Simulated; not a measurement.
# LaH₃: crystal structure

LaH₃ (space group Pm3̄m, No. 221), with a = 4.631 Å. The picture shows the structure after relaxing cell and atoms with PBE.

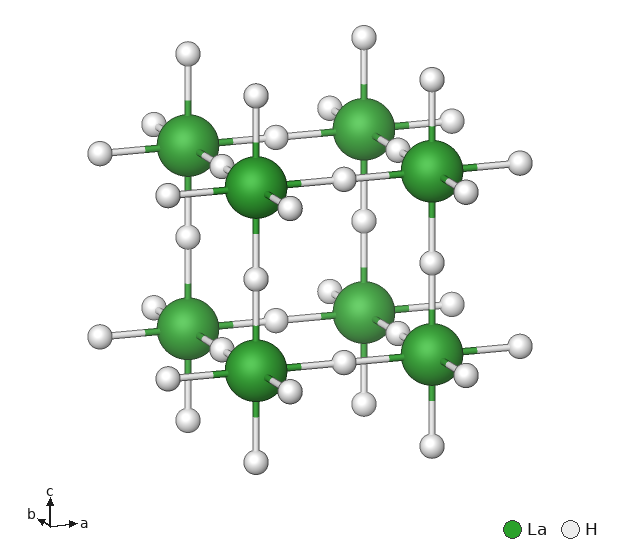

Atoms beyond the cell are drawn where they complete the neighbours of those inside.

## Questions

1. By how many H atoms is La surrounded, and in which shape?
2. And seen from H: to which atoms is it bound?
3. Which formula do these two numbers give?

## Answers

1. Six H, at the corners of a regular octahedron, 2.32 Å away.
2. To two La.
3. Each La has 6 bonds to H and each H has 2 to La, so there are 6/2 = 3 H for each La: LaH₃.

The structure was constructed for the calculation and doesn't come from an experiment.

Measured cost: 2.7 s on 4 threads of Arm Neoverse V2, shared host (cell relaxation, PBE, LaH3, 4 atoms, k-mesh 6×6×6, cutoff 420 eV).
